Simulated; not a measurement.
```xyz
4
charge 0, multiplicity 2
Cl   -1.6774    0.0361    0.7959
Si    0.3835   -0.3939    0.6703
Cl    0.1253   -0.4251   -2.1463
H    -1.1105   -0.1627   -1.9109
```

What structure does this define?

Formula Cl₂HSi. Judged by distances it falls into 2 fragments: SiCl, HCl. This geometry has Cs symmetry. It is an open-shell species. All atoms lie on one plane.

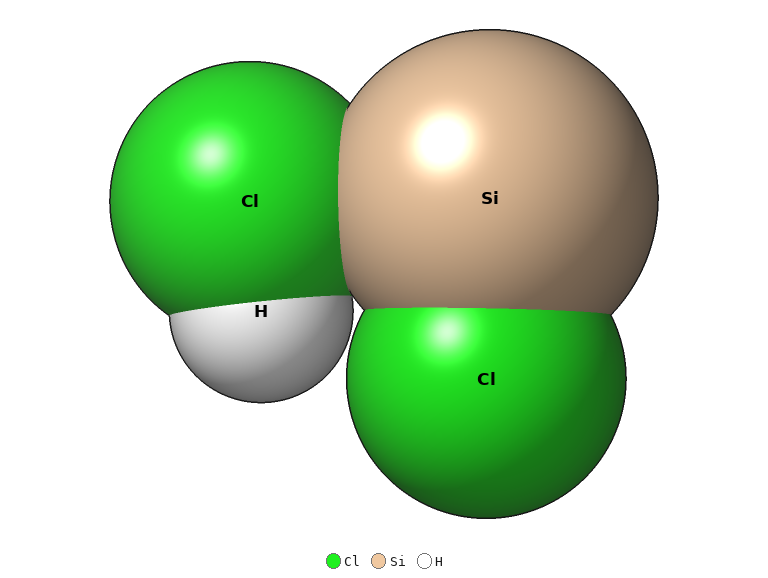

(Drawn from a calculation with the program.)

Cost: the wB97M-V/def2-TZVPP run behind this (4 atoms in its input) took 26 s (wall time) on 2 threads of Arm Neoverse V2. The host was shared with other jobs. The program was a development build.
